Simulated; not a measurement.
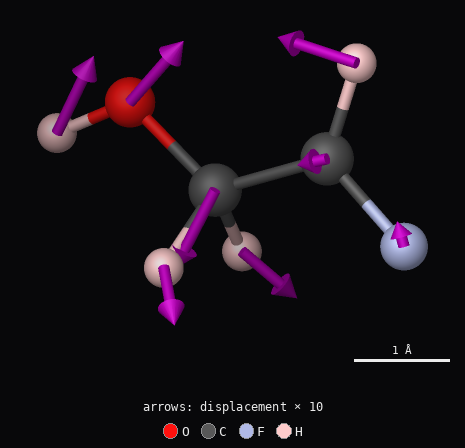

A relaxation of C2H4FO (charge +1). The starting structure is drawn; purple arrows show the displacements, 10 times their true length. The two geometries are superimposed by the best rigid fit.

The picture is a ball-and-stick view, seen at a tilt.

The run was meant to prepare an end point of a later path (torsion) calculation, from a guessed geometry; whether the relaxed structure still is that end point isn't judged here.

Method: RKS PBE-D4/6-31G*. Set-up: no spin polarisation; force threshold 0.015 eV/Å; at most 40 steps.

> What did the optimiser do to the structure, and how much energy did it gain?

The energy falls by 0.245 eV in 5 accepted moves (6 points after the start). Largest force component: 2.6 eV/Å at the start, 0.011 eV/Å at the end. The line search rejected the trial step at point 5 of the run, counted from 0. The largest moves after the best rigid fit, 0.10 Å, are those of C and H atoms. By element the largest moves are H 0.10 Å, C 0.10 Å, O 0.10 Å, F 0.03 Å. Some distances before and after: C–C 1.417 → 1.454 Å, C–O 1.349 → 1.376 Å, H–O 0.970 → 0.981 Å, C–H 1.094 → 1.104 Å. Among the angles between lasting bonds that change: O–C–C 123.0° → 112.2°, O–C–H 108.9° → 115.8°, C–O–H 116.8° → 110.0°.

Cost: the PBE-D4/6-31G* relaxation behind this (8 atoms in its input) took 11 s of wall time on one thread of Arm Neoverse V2, with a peak memory of 0.14 GiB. Launch command: `dft run input.yaml --threads 1 --pin off --max-ram 2048MiB --backend cpu --events-out ev --progress --plain --runs-dir out`. The host was shared, so the time is rough. The program was a development build.
